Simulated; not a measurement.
**Simulated STM of Ag(110)-(2x1)-O added row**

What would an STM show on Ag(110)-(2x1)-O added row at several biases?

Calculated with an electronic-structure code; plane-wave DFT, LDA, built-in PAW, in the first sound run; inputs show where later runs differ.

### 1. Set-up

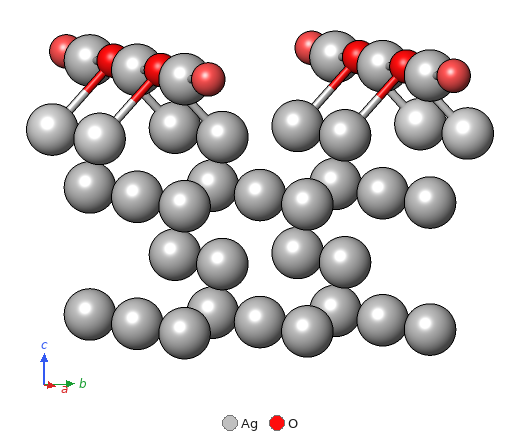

The starting structure, seen from the side, with the c axis up (silver light grey, oxygen red). 2×1×1 cells are drawn. Some periodic images of atoms are drawn too.

The cell holds 10 atoms: 9 Ag and 1 O. Cell: a = 4.090 Å, b = 5.784 Å, c = 22.884 Å, α = 90.0°, β = 90.0°, γ = 90.0°. Vacuum lies along c.

### 2. Relaxation

The structure is relaxed first, because levels and dipoles at a surface follow the positions of the outer atoms.

Contents of input.yaml:

```yaml
crystal:
  lattice:
    - [4.09, 0.0, 0.0]
    - [0.0, 5.7841334701, 0.0]
    - [0.0, 0.0, 22.8841334701]
  atoms:
    - { symbol: Ag, position: [0.0, 0.0, 0.3714363933] }
    - { symbol: Ag, position: [0.0, 0.5, 0.3714363933] }
    - { symbol: Ag, position: [0.5, 0.25, 0.4346257367] }
    - { symbol: Ag, position: [0.5, 0.75, 0.4346257367] }
    - { symbol: Ag, position: [0.0, 0.0, 0.49781508] }
    - { symbol: Ag, position: [0.0, 0.5, 0.49781508] }
    - { symbol: Ag, position: [0.5, 0.25, 0.5610044234] }
    - { symbol: Ag, position: [0.5, 0.75, 0.5610044234] }
    - { symbol: Ag, position: [0.0, 0.0, 0.6241937668] }
    - { symbol: O, position: [0.5, 0.0, 0.6285636067] }
kpoints:
  mp_grid: { grid: [7, 5, 1] }
hamiltonian:
  xc: lda
scf:
  occupations: { method: fermi_dirac, width: 0.1 }
  convergence: { dr2_threshold: 1.0e-08 }
efield:
  axis: 3
  dipole_correction: true
  ramp_position: 0.97
  ramp_width: 0.06
relax:
  f_tol: 0.015
  max_steps: 90
  constraints: [{ sites: [0, 1, 2, 3] }]
output:
  write_potential: true
  write_density: true
  volumetric_format: npy
```

The run is started by

```bash
$ dft run input.yaml --threads 4 --pin off --max-ram 6144MiB --backend cpu --events-out ev --progress --plain --runs-dir out
```

Numbers of over 12 decimals in the logs are rounded to 6 here.

Log:

```text
Engine: dft, aarch64-unknown-linux-gnu
Pseudopotentials: kind: paw
Pseudopotential: Ag, paw, valence charge 19, recommended cutoff 420 eV (normal), Ag.paw
Pseudopotential: O, paw, valence charge 6, recommended cutoff 420 eV (normal), O.paw
Functional definition: SPW92
  exchange = slater_x
  correlation = pw_c
Crystal: 10 atoms, lattice volume = 541.372 Å³
Basis set: ecut = 420 eV, 10535 PW (Γ)
Bands: 107, of which v1, the nominal top of the filled ones, is band 89 counted from 1 (88 counted from 0)
Symmetry: 4 space group operations
Space group: Pmm2 (ITA 25), of the structure as read, at distance tolerance 8.2e-5 Å
k-points: 12 of 35
Non-local potential: Ag, projectors of the file, l = 0: 3, l = 1: 2, l = 2: 2, l = 3: 1
Non-local potential: O, projectors of the file, l = 0: 2, l = 1: 2, l = 2: 1
PAW form: soft (Blöchl's): semilocal exchange-correlation on the pseudo side does not see the compensation charge
PAW frozen core: Ag, regenerated for the run's functional, and the local potential with it (the file was generated under x = pbe(κ = 0.804, μ = 0.219515), c = pbe(β = 0.066725))
PAW frozen core: O, regenerated for the run's functional, and the local potential with it (the file was generated under x = pbe(κ = 0.804, μ = 0.219515), c = pbe(β = 0.066725))
PAW one-centre angular grid: Ag, 590 points (default); XC on 64 Gauss nodes
PAW one-centre angular grid: O, 110 points (default); XC on 64 Gauss nodes
Initial density: superposition of atomic densities (neutral atoms: chi_scale 0, normalization atom), corrected by the library's trained network
Initial wavefunctions: pseudopotential atomic-orbital guess
Functional: x = slater, c = lda
SCF iter   1: F=—  HF=-67672.538725 eV  |F-HF|=—  |Δ(HF+E_count)|=         —  Δρ=9.35e-3  dr2=6.85e-1  ethr=1.77e-3  p=-0.085 e·Å  D=-2.86e-2 V/Å  ΔV_dip=0.65 eV  dr2_dipole=9.22e-2  V_vac-E_F(+/−)=5.00/4.35 eV  ⟨swp⟩=7.8  Hψ=5429  notcnv=0  defer=37
efield: sawtooth ramp at fractional position 0.9700 (set: `efield.ramp_position`, or a place that a band, a saddle search or an elastic batch's reference lends), width 0.0600; the density the first Hamiltonian is built on has a dipole p = -0.085 e·Å; the dipole correction subtracts the counter field D = -2.86e-2 V/Å, which shifts the + side's vacuum level by +0.65 eV against the − side's; the planar-averaged density in the ramp window peaks in size at 9.2e-6 e/Å³
preconditioner: auto → LDOS  [metal: Δε(μ)=0.108 eV  Ē_g=8.909 eV  σ=0.100 eV  W_gap=0.26  n_scr=118 (ndim 8)  ℏωp=16.4 eV  f_vac=0.645  D(μ)=3.53/eV (n_scr^D=8)  β→1.0]
SCF iter   2: F=—  HF=-67672.579387 eV  |F-HF|=—  |Δ(HF+E_count)|=   4.07e-2  Δρ=1.06e-2  dr2=4.89e-1  ethr=3.87e-4  p=-0.086 e·Å  D=-2.89e-2 V/Å  ΔV_dip=0.66 eV  dr2_dipole=2.07e-3  V_vac-E_F(+/−)=5.19/4.53 eV  ⟨swp⟩=2.4  Hψ=2525  notcnv=0  defer=99
SCF iter   3: F=—  HF=-67672.439812 eV  |F-HF|=—  |Δ(HF+E_count)|=   1.40e-1  Δρ=1.60e-3  dr2=1.61e-2  ethr=2.76e-4  p=-0.072 e·Å  D=-2.40e-2 V/Å  ΔV_dip=0.55 eV  dr2_dipole=3.06e-3  V_vac-E_F(+/−)=5.04/4.49 eV  ⟨swp⟩=2.0  Hψ=1921  notcnv=0  defer=99
SCF iter   4: F=—  HF=-67672.436543 eV  |F-HF|=—  |Δ(HF+E_count)|=   3.27e-3  Δρ=5.64e-4  dr2=2.00e-3  ethr=9.10e-6  p=-0.057 e·Å  D=-1.92e-2 V/Å  ΔV_dip=0.44 eV  dr2_dipole=1.22e-4  V_vac-E_F(+/−)=4.94/4.50 eV  ⟨swp⟩=2.0  Hψ=2271  notcnv=0  defer=99
SCF iter   5: F=—  HF=-67672.436193 eV  |F-HF|=—  |Δ(HF+E_count)|=   3.50e-4  Δρ=1.54e-4  dr2=1.38e-4  ethr=1.13e-6  p=-0.058 e·Å  D=-1.95e-2 V/Å  ΔV_dip=0.45 eV  dr2_dipole=1.59e-5  V_vac-E_F(+/−)=4.95/4.50 eV  ⟨swp⟩=2.1  Hψ=2245  notcnv=0  defer=99
SCF iter   6: F=—  HF=-67672.436185 eV  |F-HF|=—  |Δ(HF+E_count)|=   7.60e-6  Δρ=3.94e-5  dr2=8.44e-6  ethr=7.78e-8  p=-0.057 e·Å  D=-1.92e-2 V/Å  ΔV_dip=0.44 eV  dr2_dipole=4.84e-7  V_vac-E_F(+/−)=4.94/4.51 eV  ⟨swp⟩=2.1  Hψ=1822  notcnv=0  defer=99
SCF iter   7: F=—  HF=-67672.436238 eV  |F-HF|=—  |Δ(HF+E_count)|=   5.28e-5  Δρ=1.24e-5  dr2=1.16e-6  ethr=4.77e-9  p=-0.057 e·Å  D=-1.92e-2 V/Å  ΔV_dip=0.44 eV  dr2_dipole=5.89e-8  V_vac-E_F(+/−)=4.95/4.51 eV  ⟨swp⟩=2.0  Hψ=1887  notcnv=0  defer=99
SCF iter   8: F=—  HF=-67672.436238 eV  |F-HF|=—  |Δ(HF+E_count)|=   5.39e-8  Δρ=3.86e-6  dr2=1.59e-7  ethr=6.53e-10  p=-0.057 e·Å  D=-1.92e-2 V/Å  ΔV_dip=0.44 eV  dr2_dipole=9.33e-9  V_vac-E_F(+/−)=4.95/4.51 eV  ⟨swp⟩=2.0  Hψ=1817  notcnv=0  defer=99
SCF iter   9: F=—  HF=-67672.436238 eV  |F-HF|=—  |Δ(HF+E_count)|=   1.80e-7  Δρ=1.37e-6  dr2=1.11e-8  ethr=9.00e-11  p=-0.057 e·Å  D=-1.92e-2 V/Å  ΔV_dip=0.44 eV  dr2_dipole=2.12e-10  V_vac-E_F(+/−)=4.95/4.51 eV  ⟨swp⟩=2.0  Hψ=1817  notcnv=0  defer=99
SCF iter  10: F=-67672.436238 eV  HF=-67672.436238 eV  |F-HF|=4.83e-9  |Δ(HF+E_count)|=   5.89e-8  Δρ=3.71e-7  dr2=8.21e-10  ethr=5.65e-12  p=-0.057 e·Å  D=-1.92e-2 V/Å  ΔV_dip=0.44 eV  dr2_dipole=3.99e-11  V_vac-E_F(+/−)=4.95/4.51 eV  ⟨swp⟩=8.0  Hψ=7438  notcnv=0
SCF 1 converged in 10 iterations: F = -67672.436238 eV  dr2 = 8.21e-10
  greatest PAW one-centre occupation: 1.002 electrons in one spin orbital (limit 2), on the Ag atom at site 3 (counted from 0), in its partial waves of l = 0
relax step   1: F+E_penalty+E_count = -67672.43623831 eV  Δ(F+E_penalty+E_count) = +0.000e0 eV  max|allowed force component| = 9.549e-1 eV/Å  Δτ_max = 0.0000 Å  (10 SCF iters, accepted)
Initial density: handed on by an earlier stage of this run
Initial wavefunctions: those handed on with the density
iter 1 solved again at ethr=1.56e-4 eV; its pass at ethr=3.10e-3 eV (dr2=2.77e-1 eV) is discarded
SCF iter   1: F=—  HF=-67672.700580 eV  |F-HF|=—  |Δ(HF+E_count)|=         —  Δρ=7.57e-3  dr2=2.73e-1  ethr=1.56e-4  p=-0.057 e·Å  D=-1.92e-2 V/Å  ΔV_dip=0.44 eV  dr2_dipole=1.39e-2  V_vac-E_F(+/−)=4.95/4.52 eV  ⟨swp⟩=1.7  Hψ=5102  notcnv=0  defer=96
efield: sawtooth ramp at fractional position 0.9700 (set: `efield.ramp_position`, or a place that a band, a saddle search or an elastic batch's reference lends), width 0.0600; the density the first Hamiltonian is built on has a dipole p = -0.057 e·Å; the dipole correction subtracts the counter field D = -1.92e-2 V/Å, which shifts the + side's vacuum level by +0.44 eV against the − side's; the planar-averaged density in the ramp window peaks in size at 6.7e-7 e/Å³
preconditioner: auto → LDOS  [metal: Δε(μ)=0.068 eV  Ē_g=9.135 eV  σ=0.100 eV  W_gap=0.17  n_scr=118 (ndim 8)  ℏωp=16.4 eV  f_vac=0.652  D(μ)=3.51/eV (n_scr^D=6)  β→1.0]
[...]
SCF iter   4: F=—  HF=-67672.634588 eV  |F-HF|=—  |Δ(HF+E_count)|=   2.83e-5  Δρ=3.19e-5  dr2=9.27e-6  ethr=7.99e-8  p=-0.077 e·Å  D=-2.57e-2 V/Å  ΔV_dip=0.59 eV  dr2_dipole=1.30e-6  V_vac-E_F(+/−)=5.07/4.48 eV  ⟨swp⟩=2.6  Hψ=2086  notcnv=0  defer=95
SCF iter   5: F=—  HF=-67672.634619 eV  |F-HF|=—  |Δ(HF+E_count)|=   3.07e-5  Δρ=8.78e-6  dr2=6.99e-7  ethr=5.24e-9  p=-0.077 e·Å  D=-2.57e-2 V/Å  ΔV_dip=0.59 eV  dr2_dipole=1.48e-7  V_vac-E_F(+/−)=5.07/4.48 eV  ⟨swp⟩=2.5  Hψ=2042  notcnv=0  defer=95
SCF iter   6: F=—  HF=-67672.634620 eV  |F-HF|=—  |Δ(HF+E_count)|=   1.17e-6  Δρ=2.70e-6  dr2=5.91e-8  ethr=3.95e-10  p=-0.077 e·Å  D=-2.58e-2 V/Å  ΔV_dip=0.59 eV  dr2_dipole=1.76e-8  V_vac-E_F(+/−)=5.07/4.48 eV  ⟨swp⟩=2.2  Hψ=1820  notcnv=0  defer=95
SCF iter   7: F=-67672.634621 eV  HF=-67672.634621 eV  |F-HF|=3.07e-8  |Δ(HF+E_count)|=   4.55e-7  Δρ=1.08e-6  dr2=7.98e-9  ethr=5.65e-12  p=-0.077 e·Å  D=-2.58e-2 V/Å  ΔV_dip=0.59 eV  dr2_dipole=1.32e-9  V_vac-E_F(+/−)=5.07/4.48 eV  ⟨swp⟩=9.0  Hψ=8130  notcnv=0
SCF 3 converged in 7 iterations: F = -67672.634621 eV  dr2 = 7.98e-9
relax step   3: F+E_penalty+E_count = -67672.63462063 eV  Δ(F+E_penalty+E_count) = -9.049e-3 eV  max|allowed force component| = 1.249e-1 eV/Å  Δτ_max = 0.0302 Å  (7 SCF iters, accepted)
[...]
relax step   4: F+E_penalty+E_count = -67672.63726740 eV  Δ(F+E_penalty+E_count) = -2.647e-3 eV  max|allowed force component| = 5.014e-2 eV/Å  Δτ_max = 0.0474 Å  (8 SCF iters, accepted)
SCF iter   1: F=—  HF=-67672.637815 eV  |F-HF|=—  |Δ(HF+E_count)|=         —  Δρ=3.96e-4  dr2=5.63e-4  ethr=4.79e-6  p=-0.088 e·Å  D=-2.93e-2 V/Å  ΔV_dip=0.67 eV  dr2_dipole=2.83e-8  V_vac-E_F(+/−)=5.16/4.49 eV  ⟨swp⟩=2.9  Hψ=3002  notcnv=0  defer=95
efield: sawtooth ramp at fractional position 0.9700 (set: `efield.ramp_position`, or a place that a band, a saddle search or an elastic batch's reference lends), width 0.0600; the density the first Hamiltonian is built on has a dipole p = -0.088 e·Å; the dipole correction subtracts the counter field D = -2.93e-2 V/Å, which shifts the + side's vacuum level by +0.67 eV against the − side's; the planar-averaged density in the ramp window peaks in size at 7.3e-7 e/Å³
preconditioner: auto → LDOS  [metal: Δε(μ)=0.054 eV  Ē_g=9.153 eV  σ=0.100 eV  W_gap=0.13  n_scr=118 (ndim 8)  ℏωp=16.4 eV  f_vac=0.652  D(μ)=3.43/eV (n_scr^D=6)  β→1.0]
SCF iter   2: F=—  HF=-67672.637752 eV  |F-HF|=—  |Δ(HF+E_count)|=   6.34e-5  Δρ=2.76e-4  dr2=4.99e-4  ethr=3.18e-7  p=-0.084 e·Å  D=-2.81e-2 V/Å  ΔV_dip=0.64 eV  dr2_dipole=1.65e-5  V_vac-E_F(+/−)=5.13/4.48 eV  ⟨swp⟩=3.0  Hψ=3019  notcnv=0  defer=95
SCF iter   3: F=—  HF=-67672.637610 eV  |F-HF|=—  |Δ(HF+E_count)|=   1.42e-4  Δρ=4.56e-5  dr2=1.39e-5  ethr=2.82e-7  p=-0.086 e·Å  D=-2.89e-2 V/Å  ΔV_dip=0.66 eV  dr2_dipole=2.55e-7  V_vac-E_F(+/−)=5.15/4.48 eV  ⟨swp⟩=2.0  Hψ=2182  notcnv=0  defer=95
SCF iter   4: F=—  HF=-67672.637645 eV  |F-HF|=—  |Δ(HF+E_count)|=   3.47e-5  Δρ=1.56e-5  dr2=1.69e-6  ethr=7.83e-9  p=-0.086 e·Å  D=-2.88e-2 V/Å  ΔV_dip=0.66 eV  dr2_dipole=7.34e-9  V_vac-E_F(+/−)=5.14/4.48 eV  ⟨swp⟩=2.8  Hψ=2446  notcnv=0  defer=95
SCF iter   5: F=—  HF=-67672.637645 eV  |F-HF|=—  |Δ(HF+E_count)|=   1.56e-7  Δρ=3.06e-6  dr2=4.57e-8  ethr=9.53e-10  p=-0.086 e·Å  D=-2.88e-2 V/Å  ΔV_dip=0.66 eV  dr2_dipole=5.74e-10  V_vac-E_F(+/−)=5.14/4.48 eV  ⟨swp⟩=2.6  Hψ=2313  notcnv=0  defer=95
SCF iter   6: F=-67672.637645 eV  HF=-67672.637645 eV  |F-HF|=5.94e-8  |Δ(HF+E_count)|=   1.88e-7  Δρ=9.05e-7  dr2=4.14e-9  ethr=5.65e-12  p=-0.086 e·Å  D=-2.88e-2 V/Å  ΔV_dip=0.66 eV  dr2_dipole=4.72e-11  V_vac-E_F(+/−)=5.14/4.48 eV  ⟨swp⟩=9.2  Hψ=8458  notcnv=0
SCF 5 converged in 6 iterations: F = -67672.637645 eV  dr2 = 4.14e-9
relax step   5: F+E_penalty+E_count = -67672.63764515 eV  Δ(F+E_penalty+E_count) = -3.777e-4 eV  max|allowed force component| = 8.061e-3 eV/Å  Δτ_max = 0.0185 Å  (6 SCF iters, accepted)
NSCF: frozen V_eff on 12 k-points
the band table was solved once a step of the walk had ended and its energy, with any forces and stress, was formed, with the checks that follow a solve (6916 applications of the Hamiltonian). They found nothing against the state; the energy, forces and stress were not computed again (output.eigenvalues in the input reference)
WARN: The output density's exchange-correlation potential varies sharply where the density is thin. Do not read a vacuum level from v_tot or v_xc, or from such a field of the output density. On a cell that repeats whose density bears no net charge and no dipole along the vacuum's axis use v_es (v_loc + v_h of the components); under efield.dipole_correction with no amplitude use v_es + v_field, which holds any externa [...]
SCF converged after 6 iterations
Free energy (F): -67672.637645 eV
Harris-Foulkes:  -67672.637645 eV  (|F-HF|=5.94e-8)
Internal energy: -67672.527666 eV  (E = F + TS)
E sigma→0 (E₀):  -67672.582655 eV
Entropy (-TS):   -0.109980 eV (-10.998 meV/atom)
Fermi energy:    1.527068 eV
Dipole field:    D = -0.028779 V/Å  (p = -0.086100 e·Å, saw-weighted, corrected)
Work function:   Φ+ = 5.1425 eV   Φ− = 4.4840 eV
Levels:          The Fermi level and band energies are counted from a zero that moves with the ramp; work functions are not
--- Per-component energies (eV) ---
  E_band       = -4819.926110
  E_kinetic    = 4918.622891
  E_local      = -252833.389884  (includes V_loc(G=0)·N_el)
  E_nonlocal   = 833.683063
  E_hartree    = 124110.002288
  E_xc         = -1718.835883
  E_vxc        = -2195.791327  (∫ρ·V_xc dr)
  E_paw        = -34083.238679  (= ΣΔE_a)
  E_vpaw       = -3761.318558  (= ΣTr[D̂ρ^β])
  E_aug_tail   = 0.004770  (compensation charges beyond the density's cutoff)
  E_efield     = 0.001239  (sawtooth field / dipole correction)
  E_vefield    = -1.734435  (∫n·V_field dr)
  E_ewald      = 91094.002340
  E_core_change = 6.620189  (= ΣΔE_core)
  E_smearing   = -0.109980  (= −TS)
  E_closure    = 0.000000  (closes the sum)
  Σ components = -67672.637645   (vs F -67672.637645, Δ=0.00e0)
--- Forces (eV/Å), atoms counted from 1 ---
  atom   1  Ag     0.00000000     0.00000000     0.64841658
  atom   2  Ag     0.00000000     0.00000000     0.55388607
  atom   3  Ag    -0.00000000     0.06573146    -0.59946423
  atom   4  Ag    -0.00000000    -0.06573146    -0.59946423
  atom   5  Ag     0.00000000     0.00000000     0.00399892
  atom   6  Ag     0.00000000     0.00000000     0.00121139
  atom   7  Ag    -0.00000000    -0.00413373     0.00034283
  atom   8  Ag     0.00000000     0.00413373     0.00034283
  atom   9  Ag    -0.00000000     0.00000000    -0.00806141
  atom  10  O     -0.00000000     0.00000000    -0.00162849
  max |Σ_I F_I| component: 4.20e-4 eV/Å
--- Band table (eV; the first three rows and the last of 12) ---
  k-point 0: bands = [... 85 lower, -0.4267, -0.2146, 1.2932, 1.4101, 1.7568, 2.9569, 3.2060, 3.6680, ... 14 higher]
  k-point 1: bands = [... 85 lower, -0.7780, -0.4061, 0.1059, 1.4911, 1.9019, 3.6367, 3.7760, 3.9920, ... 14 higher]
  k-point 2: bands = [... 85 lower, -0.9490, -0.7090, 0.0407, 0.8950, 2.3666, 3.1310, 4.4338, 5.2830, ... 14 higher]
  k-point 11: bands = [... 85 lower, 0.2593, 0.3645, 0.6419, 1.4116, 1.6430, 2.4594, 2.8051, 3.8239, ... 14 higher]
--- Relaxed structure (5 steps of the walk, 5 accepted, 0 SCFs on fresh bases) ---
  F+E_penalty+E_count = -67672.63764515 eV   max|allowed force component| = 8.061e-3 eV/Å
  atoms:
    - { symbol: Ag, position: [0.0, 0.0, 0.371436] }
    - { symbol: Ag, position: [0.0, 0.5, 0.371436] }
    - { symbol: Ag, position: [0.5, 0.25, 0.434626] }
    - { symbol: Ag, position: [0.5, 0.75, 0.434626] }
    - { symbol: Ag, position: [-4.517600812549906e-18, 0.0, 0.492967] }
    - { symbol: Ag, position: [-2.8407561606592177e-18, 0.5, 0.494766] }
    - { symbol: Ag, position: [0.5, 0.260150, 0.553171] }
    - { symbol: Ag, position: [0.5, 0.739850, 0.553171] }
    - { symbol: Ag, position: [-7.685725219575374e-18, 0.0, 0.615945] }
    - { symbol: O, position: [0.5, 0.0, 0.623643] }
```

It took 94 s on 4 threads of Arm Neoverse V1, shared host; peak memory 1.5 GiB; 6 min of CPU time.

This run has no spin polarisation although its electron count is odd.

Step by step:

```
step  energy less that of the first step (eV)  largest force component (eV/Å)
   1                                   0.0000                          0.9549
   2                                  -0.1893                          0.3229
   3                                  -0.1984                          0.1249
   4                                  -0.2010                          0.0501
   5                                  -0.2014                          0.0081
```

Forces are held to the 4 operations that the run works with; a distortion that breaks them can't arise in this run.

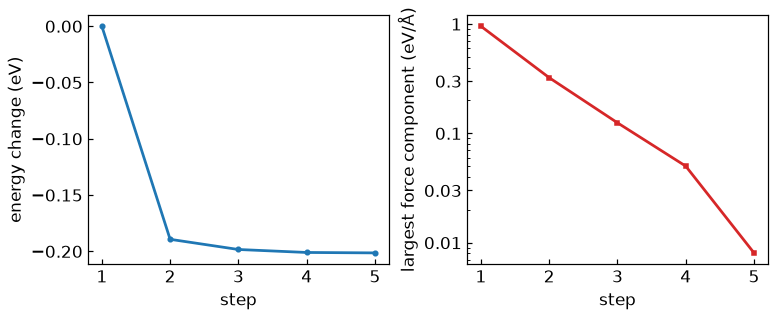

Energy and largest force along the relaxation.

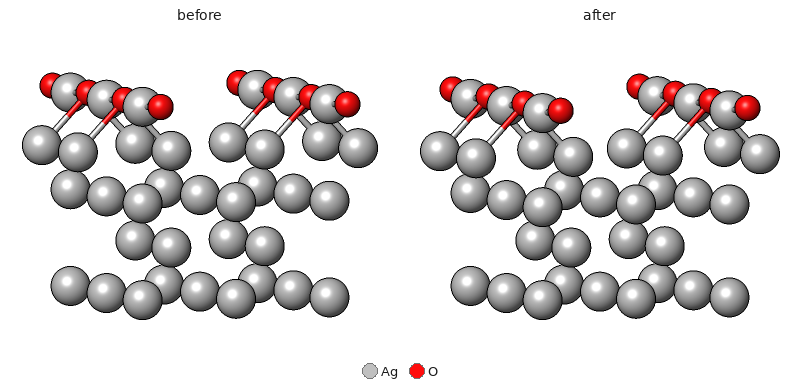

Before and after, at one scale.

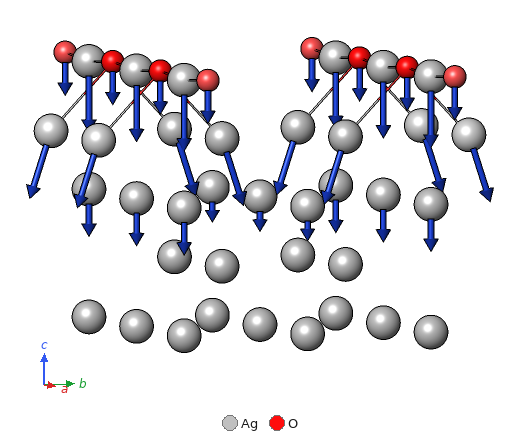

Displacements in the relaxation, exaggerated; the longest in the cell stands for 0.19 Å. 2×1×1 cells are drawn. Some periodic images of atoms are drawn too.

The atoms that moved most (Å):

```
atom     dx      dy      dz  length
 Ag9  0.000   0.000  -0.189   0.189
 Ag7  0.000   0.059  -0.179   0.189
 Ag8  0.000  -0.059  -0.179   0.189
 O10  0.000   0.000  -0.113   0.113
 Ag5  0.000   0.000  -0.111   0.111
 Ag6  0.000   0.000  -0.070   0.070
```

Numbers from this step:

```
energy at zero smearing        : -67672.5827 eV
work function, upper face      : 5.143 eV
work function, lower face      : 4.484 eV
dipole along the normal        : -0.08610 e·Å
step between the vacuum levels : 0.6586 eV
```

The relaxation took 5 steps and lowered the energy by 0.20 eV; the largest force on the free atoms ends at 0.0081 eV/Å.

The work function of the upper face is 5.14 eV.

[end of part 1 of 3]

[Logs are printed without paths, hosts, clocks, repeated set-up lines and the standing remarks that a program may print on its own settings, such as how far it seeks lower states.]

[Hosts, paths, dates, database ids (printed as entryN), source tags and the programs' standing remarks are cut or masked in the printed files.]
